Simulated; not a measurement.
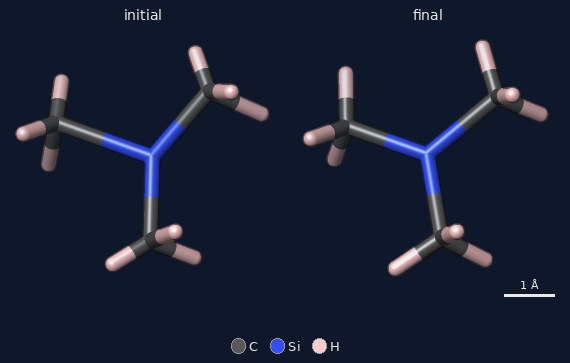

The structure of C3H9Si (charge +1) before (left) and after (right) a relaxation, at one scale.

The picture is a stick view, seen at a tilt.

Computed with RKS SVWN5/cc-pVDZ.

Input
```yaml
crystal:
  periodic: [false, false, false]
  atoms:
    - {symbol: C, position_ang: [-0.830789, 1.422917, -0.727505]}
    - {symbol: Si, position_ang: [-0.100386, 0.086116, 0.215379]}
    - {symbol: C, position_ang: [1.168309, -0.024819, 1.450686]}
    - {symbol: C, position_ang: [-0.379702, -1.766576, -0.785346]}
    - {symbol: H, position_ang: [0.295305, 2.117047, -0.957148]}
    - {symbol: H, position_ang: [-1.178711, 2.016131, 0.070987]}
    - {symbol: H, position_ang: [-1.170009, 1.346384, -1.572400]}
    - {symbol: H, position_ang: [2.010991, 0.699276, 1.213150]}
    - {symbol: H, position_ang: [1.353755, -0.851608, 1.719454]}
    - {symbol: H, position_ang: [0.699633, 0.717924, 2.399676]}
    - {symbol: H, position_ang: [-0.182103, -1.740257, -1.744796]}
    - {symbol: H, position_ang: [-1.636813, -1.673491, -0.680822]}
    - {symbol: H, position_ang: [-0.159555, -2.447502, -0.137992]}
basis:
  gaussian: {orbitals: cc-pVDZ, point_charges: [{charge: 1.00, position_ang: [6.653, -0.856, 0.578]}]}
total_charge: 1
hamiltonian: {xc: {name: SVWN5}}
accuracy: high
relax: {f_tol: 0.0001, max_steps: 3}
```

Run as
```bash
dft run in.yaml --threads 2 --pin off --events-out ev --progress --plain --max-ram 32768MiB --backend cpu
```

**Describe what moved and what it gained.**

The relaxation stopped without meeting its thresholds, so the last structure isn't shown to be converged. The input was poor on purpose: steps. The energy falls by 5.512 eV in 2 geometry steps. The largest force component goes from 16 to 0.79 eV/Å. The atom that moves furthest after the best rigid fit is Si2 (0.21 Å). Largest moves by element: Si 0.21 Å, C 0.20 Å, H 0.17 Å. Among the contacts that change: Si2–C4 2.124 → 1.807 Å, C1–H5 1.343 → 1.110 Å, C3–H9 0.889 → 1.108 Å, C1–H7 0.914 → 1.125 Å. Among the angles between lasting bonds that change: C1–Si2–C3 134.8° → 116.1°, H6–C1–H7 128.7° → 114.9°, Si2–C1–H7 125.1° → 111.7°.

Run time: the run behind this (13 atoms in its input) lasted 36 s of wall time on 2 threads (processor not recorded). The program was a development build.
